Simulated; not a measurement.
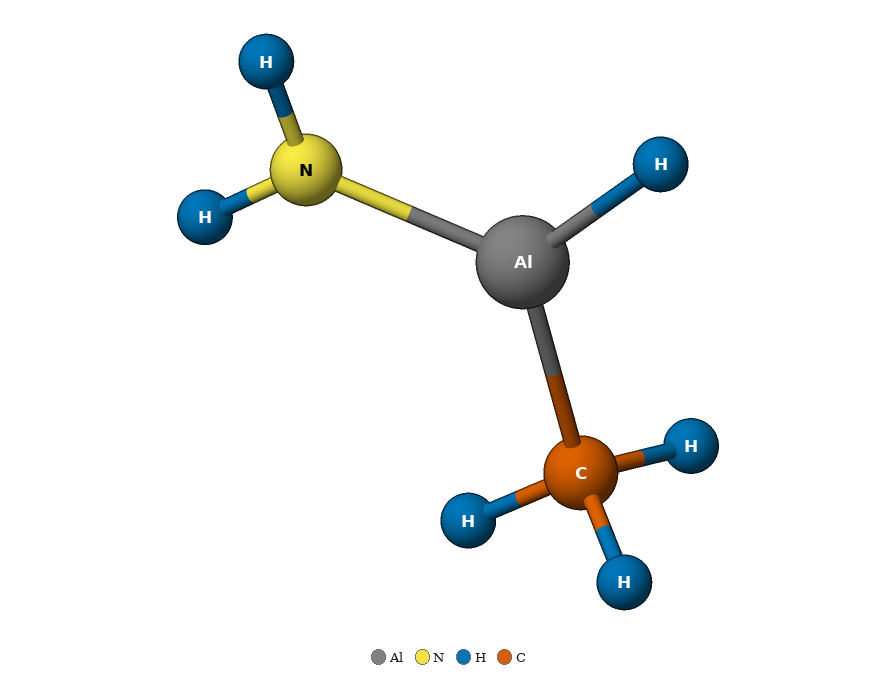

Harmonic vibrations computed with RKS PBE0-D4/def2-TZVP at a stationary point of the same level.

Question: How many imaginary frequencies does it have?

Answer: A minimum: no imaginary frequency, and the lowest mode lies at 57 cm⁻¹.

Question: How many vibrational modes are there, and where do they lie?

Answer: 21 modes: 57, 185, 336, 433, 511, 512, 607, 670, 724, 742, 842, 1221, 1441, 1443, 1569, 1916, 3036, 3109, 3126, 3606, 3697 cm⁻¹.

Cost: the PBE0-D4/def2-TZVP vibrational analysis behind this (9 atoms in its input) took 40 s of wall time on 2 threads of Intel Xeon 6975P-C. The host was shared, and the program was a development build.
